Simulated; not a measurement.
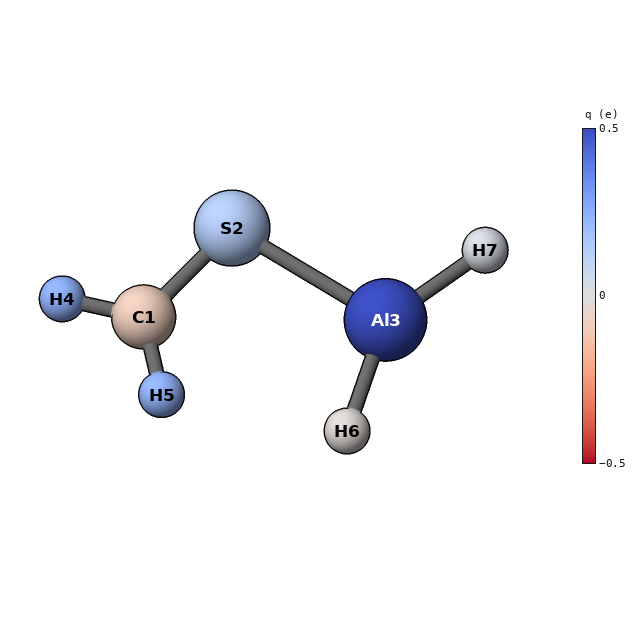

Atoms are coloured by their Mulliken charges. State: charge +1, singlet. The computed structure is the end point of a PBE0-D4/def2-TZVP optimisation. No frequency run is at hand to confirm it as a minimum. Level of theory: RKS PBE0-D4/def2-TZVP.

List the Mulliken charges.

| atom | value (e) |
| --- | --- |
| C1 | −0.08 |
| S2 | 0.13 |
| Al3 | 0.49 |
| H4 | 0.23 |
| H5 | 0.23 |
| H6 | −0.01 |
| H7 | 0.02 |

Mulliken values depend strongly on the basis set and can even reverse the polarity of a bond.

Time and hardware: the PBE0-D4/def2-TZVP relaxation behind this (7 atoms in its input) took 19 s of wall time on 2 threads of Arm Neoverse V2. The host was shared with other jobs. The program was a development build.
